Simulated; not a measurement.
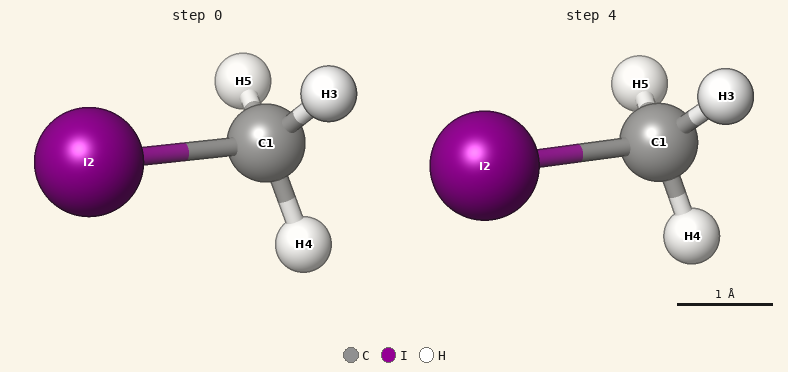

The structure of CH3I before (left) and after (right) a relaxation, at one scale.

Style: ball-and-stick. Shown at a tilt.

Theory: RKS PBE0-D4/def2-TZVP. Set-up: force threshold 0.005 eV/Å; at most 200 steps.

Summarise the run.

Over 4 geometry steps the energy falls by 0.171 eV. The largest force component goes from 2.6 to 0.0016 eV/Å. The largest move after the best rigid fit is that of H4, 0.11 Å. By element the largest moves are H 0.11 Å, I 0.04 Å, C 0.02 Å. Among the contacts that change: C1–H4 1.183 → 1.086 Å, C1–I2 2.163 → 2.129 Å, C1–H3 1.091 → 1.086 Å. Bond angles that change, for instance: I2–C1–H3 104.3° → 107.7°, H3–C1–H4 113.8° → 111.2°, I2–C1–H4 109.9° → 107.7°. Cost: 4 s on 4 threads of Arm Neoverse V1 (shared host).
